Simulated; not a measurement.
**Run report: CdTe, single-point calculation**

The run: single-point calculation of CdTe (F-43m, 2 atoms in the cell). Method and program: DFT, r2SCAN, plane waves, PAW, no spin polarisation.

The structure was built on a prototype by a generator. Some settings of this run were made unusual or wrong on purpose. The geometry comes from this level: r2SCAN.

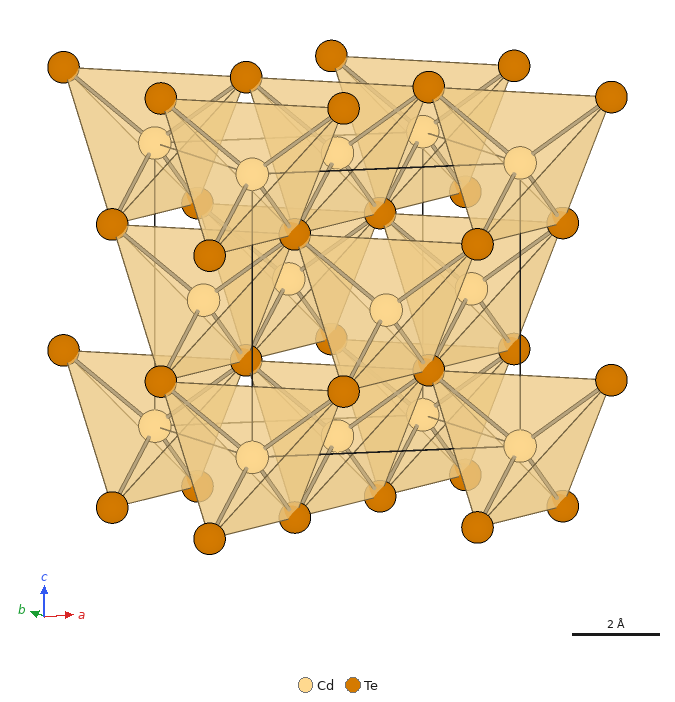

*The input geometry (polyhedral view of the cell 4 times as large as that of the calculation, set on its symmetry axes, seen slightly off an axis; polyhedra are completed across the faces of the cell).*

Input file:
```yaml
crystal:
  lattice:
    - [0.0, 3.2799551172, 3.2799551172]
    - [3.2799551172, 0.0, 3.2799551172]
    - [3.2799551172, 3.2799551172, 0.0]
  atoms:
    - { symbol: Cd, position: [0.0, 0.0, 0.0] }
    - { symbol: Te, position: [0.25, 0.25, 0.25] }
kpoints:
  mp_grid: { grid: [1, 1, 1] }
hamiltonian:
  xc: r2scan
scf:
  occupations: { method: fixed }
output:
  optics:
    e_range: [0.5, 30]
    de: 0.2
    sigma: 0.25
    scissors: 1.5
    scheme: gaussian
    bands: { spectra_wanted_up_to: 30 }
```

Run as:
```bash
dft run input.yaml --threads 4 --pin off --max-ram 3686MiB --backend cpu --events-out ev --progress --plain --runs-dir out
```

Log:
```
Engine: dft, aarch64-unknown-linux-gnu
Pseudopotentials: kind: paw
Pseudopotential: Cd, paw, valence charge 20, recommended cutoff 500 eV (meta_gga), Cd.paw
Pseudopotential: Te, paw, valence charge 16, recommended cutoff 500 eV (meta_gga), Te.paw
Functional definition: r2SCAN
  parameter k0 = 0.174
  parameter k1 = 0.065
  parameter a1 = 4.9479
  exchange = r2scan_x(k0 = k0, k1 = k1, a1 = a1)
  correlation = r2scan_c
Crystal: 2 atoms, lattice volume = 70.572 Å³
Basis set: ecut = 500 eV, 1807 PW (Γ), exchange–correlation on 144×144×144 points (64 copies of the dense FFT grid, shifted against one another)
Bands: 22, of which v1, the nominal top of the filled ones, is band 18 counted from 1 (17 counted from 0)
Symmetry: 24 space group operations
Space group: F-43m (ITA 216), of the structure as read, at distance tolerance 4.1e-5 Å
k-points: 1
Non-local potential: Cd, projectors of the file, l = 0: 3, l = 1: 2, l = 2: 2, l = 3: 1
Non-local potential: Te, projectors of the file, l = 0: 2, l = 1: 2, l = 2: 2, l = 3: 2
PAW form: soft (Blöchl's): semilocal exchange-correlation on the pseudo side does not see the compensation charge
PAW frozen core: Cd, regenerated for the run's functional (the file was generated under x = pbe(κ = 0.804, μ = 0.2195149727645171), c = pbe(β = 0.06672455060314922))
PAW frozen core: Te, regenerated for the run's functional (the file was generated under x = pbe(κ = 0.804, μ = 0.2195149727645171), c = pbe(β = 0.06672455060314922))
PAW one-centre angular grid: Cd, 590 points (default); XC on 160 Gauss nodes
PAW one-centre angular grid: Te, 590 points (default); XC on 160 Gauss nodes
Initial density: superposition of atomic densities (neutral atoms: chi_scale 0, normalization atom), corrected by the library's trained network
Initial wavefunctions: pseudopotential atomic-orbital guess
Functional: x = r2scan, c = r2scan; τ floored in thin density (d = 2e-4 eV/Å³)
SCF iter   1: F=—  HF=-15253.586988 eV  |F-HF|=—  |Δ(HF+E_count)|=         —  Δρ=4.27e-2  dr2=2.75e0  dr2_τ=5.44e-2  ethr=1.77e-3  ⟨swp⟩=4.0  Hψ=86  notcnv=0
preconditioner: auto → none  [insulator: Δε(μ)=1.115 eV  Ē_g=10.022 eV  n_scr=14 (ndim 8)  ℏωp=18.8 eV  f_vac=0.200  ε∞_Penn≈4.5]
SCF iter   2: F=—  HF=-15252.911027 eV  |F-HF|=—  |Δ(HF+E_count)|=   6.76e-1  Δρ=1.72e-2  dr2=1.70e-1  dr2_τ=1.61e-2  ethr=1.77e-3  ⟨swp⟩=3.0  Hψ=52  notcnv=0
SCF iter   3: F=—  HF=-15252.943554 eV  |F-HF|=—  |Δ(HF+E_count)|=   3.25e-2  Δρ=6.17e-3  dr2=2.13e-2  dr2_τ=2.19e-3  ethr=4.71e-4  ⟨swp⟩=2.0  Hψ=40  notcnv=0
SCF iter   4: F=—  HF=-15252.953652 eV  |F-HF|=—  |Δ(HF+E_count)|=   1.01e-2  Δρ=1.98e-3  dr2=1.62e-3  dr2_τ=8.59e-5  ethr=5.93e-5  ⟨swp⟩=3.0  Hψ=36  notcnv=0
SCF iter   5: F=—  HF=-15252.954324 eV  |F-HF|=—  |Δ(HF+E_count)|=   6.72e-4  Δρ=5.29e-4  dr2=9.80e-5  dr2_τ=1.02e-5  ethr=4.50e-6  ⟨swp⟩=2.0  Hψ=35  notcnv=0
SCF iter   6: F=—  HF=-15252.954344 eV  |F-HF|=—  |Δ(HF+E_count)|=   2.04e-5  Δρ=4.47e-5  dr2=1.03e-6  dr2_τ=4.32e-8  ethr=2.72e-7  ⟨swp⟩=2.0  Hψ=43  notcnv=0
SCF iter   7: F=—  HF=-15252.954503 eV  |F-HF|=—  |Δ(HF+E_count)|=   1.59e-4  Δρ=1.30e-5  dr2=1.07e-7  dr2_τ=6.52e-9  ethr=2.87e-9  ⟨swp⟩=3.0  Hψ=40  notcnv=0
SCF iter   8: F=—  HF=-15252.954503 eV  |F-HF|=—  |Δ(HF+E_count)|=   1.48e-8  Δρ=2.84e-6  dr2=4.34e-9  dr2_τ=1.41e-10  ethr=2.98e-10  ⟨swp⟩=3.0  Hψ=41  notcnv=0
SCF iter   9: F=—  HF=-15252.954503 eV  |F-HF|=—  |Δ(HF+E_count)|=  5.64e-11  Δρ=2.34e-7  dr2=2.05e-11  dr2_τ=2.23e-12  ethr=1.21e-11  ⟨swp⟩=2.0  Hψ=34  notcnv=0
SCF iter  10: F=-15252.954503 eV  HF=-15252.954503 eV  |F-HF|=7.28e-12  |Δ(HF+E_count)|=    0.00e0  Δρ=1.64e-8  dr2=1.10e-13  dr2_τ=9.92e-15  ethr=1.00e-12  ⟨swp⟩=5.0  Hψ=82  notcnv=0
SCF 1 converged in 10 iterations: F = -15252.954503 eV  dr2 = 1.10e-13
  greatest PAW one-centre occupation: 1.003 electrons in one spin orbital (limit 2), on the Cd atom at site 0 (counted from 0), in its partial waves of l = 1
```

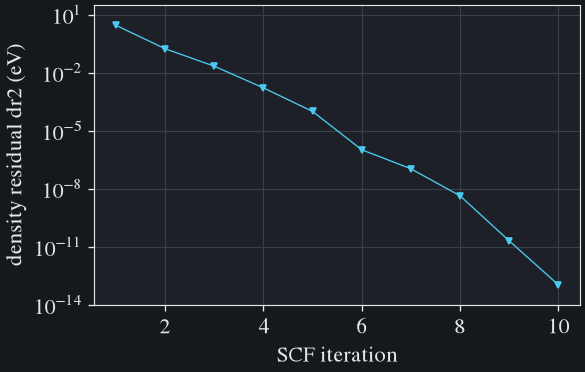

*Convergence of the self-consistent field: density residual dr2 against the SCF iteration.*

The residual falls at every step.

```
NSCF: frozen V_eff on 1 k-points
Optics k sum: 0 of 1 k-points
Optics k sum: 1 of 1 k-points
Optics k sum: 0 of 1 k-points
Optics k sum: 1 of 1 k-points
Optics k sum: 0 of 1 k-points
Optics k sum: 1 of 1 k-points
NSCF: frozen V_eff on 1 k-points
Optics k sum: 0 of 1 k-points
Optics k sum: 1 of 1 k-points
Optics k sum: 0 of 1 k-points
Optics k sum: 1 of 1 k-points
Optics k sum: 0 of 1 k-points
Optics k sum: 1 of 1 k-points
NSCF: frozen V_eff on 1 k-points
Optics k sum: 0 of 1 k-points
Optics k sum: 1 of 1 k-points
Optics k sum: 0 of 1 k-points
Optics k sum: 1 of 1 k-points
Optics k sum: 0 of 1 k-points
Optics k sum: 1 of 1 k-points
WARN: output.optics: on 3 of the rows wanted, those up to 30.000 eV, the energy-loss function is not bounded in the bands left out, and is left empty along some axis. In full: what the bands over the 95 summed would add to eps1, eps2 and the energy-loss function is held between a lower and an upper bound (7 Lanczos steps). eps1, eps2 and their loss function (loss_summed_bands) are given on every row as the summed bands alone make them. Along an axis, on a row where the two bounds hold the loss function to about 1 % of the greater of itself and 0.5 % of |1/eps|, its cell (loss_completed) is given, with the completed eps1 and eps2 that it is formed of (a cell that is left empty reads nan in the table and null in the record). The two bounds hold it so along every axis on 145 of the 148 rows up to 30.000 eV; on the other 3, the lowest at 15.000 eV, those cells are left empty along some axis; the steps ended with no row wanted left that a further step could bound, as where the summed bands' own error is too great, or, of a sum inside the cells of its k-points, where these part, or are assumed to part, too far in what the bands left out add (a denser output.optics.nscf_kmesh narrows that). The run works to bound the rows up to 30.000 eV and no higher ones: a peak of the loss function over that energy may be left empty with no warning. To have the run work for it, set output.optics.bands.spectra_wanted_up_to to a higher energy. To bound the rows up to 30.000 eV, whichever of them the table shows (the first pass's bands fell short of that, or broke a premise of the two bounds), the run solved the spectra's band pass at 60, 76 and 95 bands: the last count reaches them. perfect_screening_sum, loss_f_sum_n_eff and, beside carriers, perfect_screening_limit are those of loss_summed_bands: over the bounded function the two sums would run over rows that are not all bounded, and lack what the bands left out lay past the top of the energy grid. Bounded is said of the bands left out alone, which are those that the basis at basis.ecutwfc holds: it says nothing of that cutoff, of the k-point mesh, of what the sum inside its cells errs by (eps2_relative_error), of the factors of all_electron_strengths, nor of how far the SCF is converged. The bands left out are taken at the k-points, and what their mean over the points' cells stands off that by is in neither bound: what is assumed of it, which the test of a row counts in, is 0.48 % of |eps| at the most among the values given; a lone k-point or star has no spread of its own, and two or three are taken to part by no less than one; an output.optics.nscf_kmesh whose points fall into four stars or more gives its own (unshifted, two points a side of a simple cubic cell, which gave two of 64 atoms their empty rows back, and three of a face- or body-centred one)
SCF converged after 10 iterations
Free energy (F): -15252.954503 eV
Harris-Foulkes:  -15252.954503 eV  (|F-HF|=7.28e-12)
Internal energy: -15252.954503 eV  (E = F + TS)
E sigma→0 (E₀):  -15252.954503 eV
Fermi energy:    7.882590 eV
--- Per-component energies (eV) ---
  E_band       = -802.840889
  E_kinetic    = 701.523244
  E_local      = -5536.977516  (includes V_loc(G=0)·N_el)
  E_nonlocal   = -267.849882
  E_hartree    = 2800.688715
  E_xc         = -284.322840
  E_vxc        = -357.918694  (∫ρ·V_xc dr)
  E_paw        = -8801.366724  (= ΣΔE_a)
  E_vpaw       = -966.758230  (= ΣTr[D̂ρ^β])
  E_aug_tail   = -0.000033  (compensation charges beyond the density's cutoff)
  E_vtau       = 23.762764  (kinetic-family band-sum trace: ∫τ·v_τ [+ j·A + Jᵃ·Aᵃ] dr)
  E_ewald      = -3864.369553
  E_core_change = -0.279915  (= ΣΔE_core)
  E_smearing   = -0.000000  (= −TS)
  E_closure    = 0.000000  (closes the sum)
  Σ components = -15252.954503   (vs F -15252.954503, Δ=0.00e0)
--- Band table (eV) ---
  k-point 0: bands = ["-98.6953", "-58.9033", "-58.9033", "-58.9033", "-27.0445", "-27.0445", "-27.0445", "-27.0282", "-27.0282", "-3.1613", "-2.3219", "-2.3219", "-2.3219", "-2.1731", "-2.1731", "7.8826", "7.8826", "7.8826", "8.4579", "12.1822", "12.1822", "12.1822"]
```

File optics_head.txt:
```
# E[eV]	eps2_xx	eps2_yy	eps2_zz	eps2_xy	eps2_xz	eps2_yz	eps1_xx	eps1_yy	eps1_zz	eps1_xy	eps1_xz	eps1_yz	loss_summed_bands_xx	loss_summed_bands_yy	loss_summed_bands_zz	eps1_completed_xx	eps1_completed_yy	eps1_completed_zz	eps2_completed_xx	eps2_completed_yy	eps2_completed_zz	loss_completed_xx	loss_co
# format = dft-optics/6
# eps_inf(xx yy zz) = 7.582488 7.582488 7.582488
# eps_inf_bands = all
# eps_inf_summed_bands(xx yy zz) = 7.576695 7.576695 7.576695
# eps_inf_completed(xx yy zz) = 7.582488 7.582488 7.582488
# k_sum = mesh_cells
# eps2_relative_error = 0.0684
# eps_inf_relative_error = 0.0065
# f_sum_n_eff(xx yy zz) = 34.129629 34.129629 34.129629 of n_electrons = 36.000000
# f_sum_n_eff_momentum_only(xx yy zz) = 12.218819 12.218819 12.218819
# loss_f_sum_n_eff(xx yy zz) = 37.674837 37.674837 37.674837
# perfect_screening_sum(xx yy zz) = 0.868016 0.868016 0.868016
# perfect_screening_sum_on_rows(xx yy zz) = 0.868016 0.868016 0.868016
# the maxima of the summed bands' own loss function (the loss_summed_bands columns) are measured between the rows too: peak_sampling_summed_bands says what part of their heights the rows count for, and missed_extrema_summed_bands lists those of which they count for under four fifths, the half width
# peak_sampling_summed_bands_xx(least_part_sampled least_sampled_at_ev n_extrema n_missed) = 9.842084e-1 17.495030092190166 14 0
# peak_sampling_summed_bands_yy(least_part_sampled least_sampled_at_ev n_extrema n_missed) = 9.842084e-1 17.495030092190163 14 0
# peak_sampling_summed_bands_zz(least_part_sampled least_sampled_at_ev n_extrema n_missed) = 9.842084e-1 17.49503009219017 14 0
# peak_sampling_completed and missed_extrema_completed say the same of the loss function that is bounded in the bands left out (the loss_completed columns), of its maxima between two points that are bounded alone
# peak_sampling_completed_xx(least_part_sampled least_sampled_at_ev n_extrema n_missed) = 9.857214e-1 17.490486550420798 13 0
# peak_sampling_completed_yy(least_part_sampled least_sampled_at_ev n_extrema n_missed) = 9.857214e-1 17.49048655042079 13 0
# peak_sampling_completed_zz(least_part_sampled least_sampled_at_ev n_extrema n_missed) = 9.857214e-1 17.49048655042079 13 0
# n_bands = 95
# n_bands_set_by = photon_energy
# the loss_summed_bands columns' heights are not shown to be converged in n_bands (drawn for output.optics.bands)
# valid_up_to_ev = 32.848942
# least_direct_gap_ev = 5.753518e-1 at k(fractional) = 0.000000 0.000000 0.000000, k_point = 0, channel = 0, bands = 17 18 (counted from 0)
# evaluated_top_ev = 171.200000
# all_electron_strengths = true
# band_completion = completed
# the eps1, eps2 and loss_summed_bands columns, and eps_inf_summed_bands or eps1_interband_at_0, are the summed bands' own on every row. eps_inf is eps_inf_completed where that is given along all three axes. loss_summed_bands is the loss function of that eps1 and eps2 (beside carriers the total's).
# response = whole
# tolerance = 0.01
# method = lanczos_chains
# lanczos_steps = 7
# chains_run = together
# ended_by = wanted_rows_settled
# boundable_up_to_ev = 32.848942
# wanted_up_to_ev = 30.000000
# the run works to bound the rows up to wanted_up_to_ev and no higher ones, so that a peak of the completed columns over that energy may read nan with no warning: a higher spectra_wanted_up_to under output.optics.bands (a deck at auto types it in the place of auto) has the run work for it too
# change_inside_cells = 0.0048 (assumed)
# the bands left out are taken at the k-points, and what their mean over the points' cells stands off that by is in neither bound: this much, as a part of |eps| at the most among the values given, which the test of a row counts in (under method = linear_solves it holds an estimate of how far a sum a
# bound_at_0(xx yy zz) = bounded bounded bounded
# rows_by_bound_xx(bounded bounds_too_wide limited_by_band_error limited_by_mesh_spread above_boundable_range not_finite) = 145 0 0 3 0 0
# rows_by_bound_yy(bounded bounds_too_wide limited_by_band_error limited_by_mesh_spread above_boundable_range not_finite) = 145 0 0 3 0 0
# rows_by_bound_zz(bounded bounds_too_wide limited_by_band_error limited_by_mesh_spread above_boundable_range not_finite) = 145 0 0 3 0 0
# bounded_ranges_ev_xx = 0.600000-14.800000 15.600000-30.000000
# bounded_ranges_ev_yy = 0.600000-14.800000 15.600000-30.000000
# bounded_ranges_ev_zz = 0.600000-14.800000 15.600000-30.000000
```

Outcome:

| quantity | value |
| --- | --- |
| outcome | converged |
| space group (tolerance 0.01 Å) | F-43m (216) |
| electrons treated | 36 |
| free energy | −15252.9545 eV |
| Fermi energy | 7.883 eV |
| gap on the k-point mesh | 0.58 eV |
| hardware | 4 threads of Arm Neoverse V1, 24 GiB of memory available, shared host |
| wall time | 12 s (CPU time 40 s) |
| peak memory | 0.75 GiB |

Some settings of this run were drawn to be unusual or wrong. It converged; results that depend on the unusual settings are not reference values.
